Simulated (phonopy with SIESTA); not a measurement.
# How the atoms of SnO₂ vibrate

A single layer of SnO₂ with a hexagonal cell, 2.0 Å from its lowest to its highest nuclei, a = 3.175 Å in the plane. The arrows show how the atoms move in two of the vibrations at the zone centre; half a period later all arrows turn round. Modes computed with LDA in SIESTA and phonopy from the forces in 1 × 1 × 1 supercells with displaced atoms.

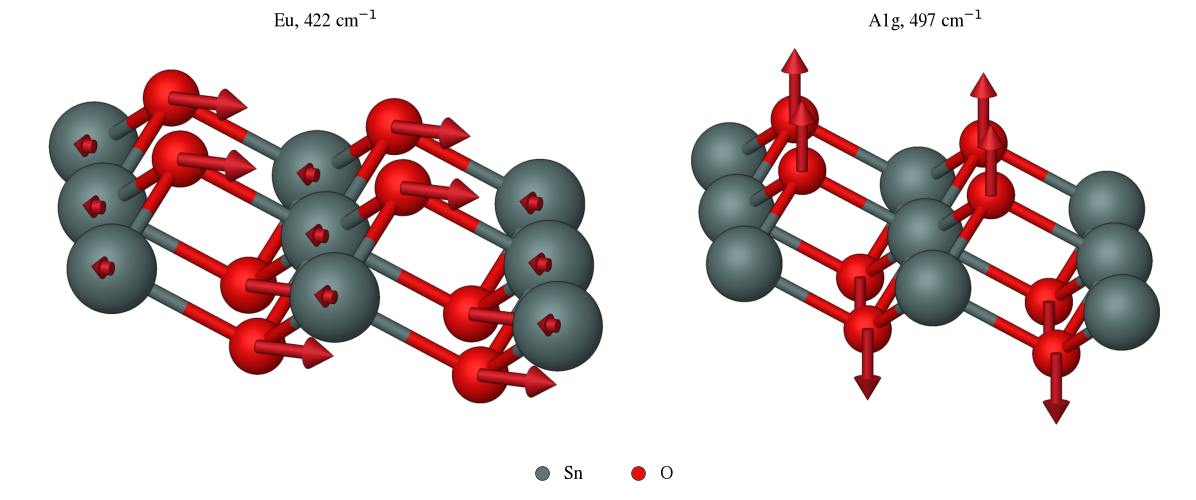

The Eu mode at 422 cm⁻¹ is twofold, so the motion can also point elsewhere; in it O has 79 % of the kinetic energy. The A1g mode at 497 cm⁻¹: the Sn atom stays at rest and the O atoms move.

The run (SIESTA, forces on displaced supercells, LDA, SnO2, 3 atoms, k-mesh 9×9×1, basis TZP, supercell 1×1×1) took 2.7 min on 2 threads of Arm Neoverse V1, shared host.
